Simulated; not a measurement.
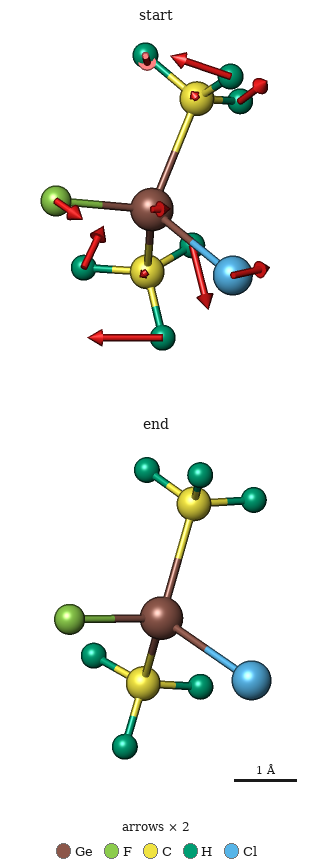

The structure of C₂H₆ClFGe before (top) and after (bottom) a relaxation, at one scale. The red arrows give the displacements, 2 times their true length.

The picture is a ball-and-stick view, seen from a free direction.

The run prepares the start of a later molecular dynamics calculation, from a guessed geometry.

Theory: RKS PBE0-D4/def2-SVP. Set-up: no spin polarisation; force threshold 0.02 eV/Å; at most 40 steps.

Q: Summarise the run.

A: The energy falls by 0.204 eV in 11 accepted moves (12 points after the start). The largest force component goes from 3 to 0.019 eV/Å. The line search rejected the trial step at point 5 of the run, counted from 0. The atom that moves furthest after the best rigid fit is an H atom (0.62 Å). Largest moves by element: H 0.62 Å, Cl 0.43 Å, F 0.32 Å, Ge 0.19 Å, C 0.09 Å. Near-neighbour distances that change, for instance: F–Ge 1.680 → 1.744 Å, Cl–Ge 2.218 → 2.161 Å, C–Ge 1.960 → 1.928 Å, C–H 1.110 → 1.099 Å. Among the angles between lasting bonds that change: C–Ge–C 109.5° → 118.7°, F–Ge–Cl 109.5° → 105.3°, F–Ge–C 109.4° → 107.3°. Among other motions, groups turn about C–Ge by about 35°, C–Ge by about 30°. The run took 22 s on 2 threads of AMD EPYC 9R45 (Zen 5), on a shared host, peak memory 0.34 GiB.
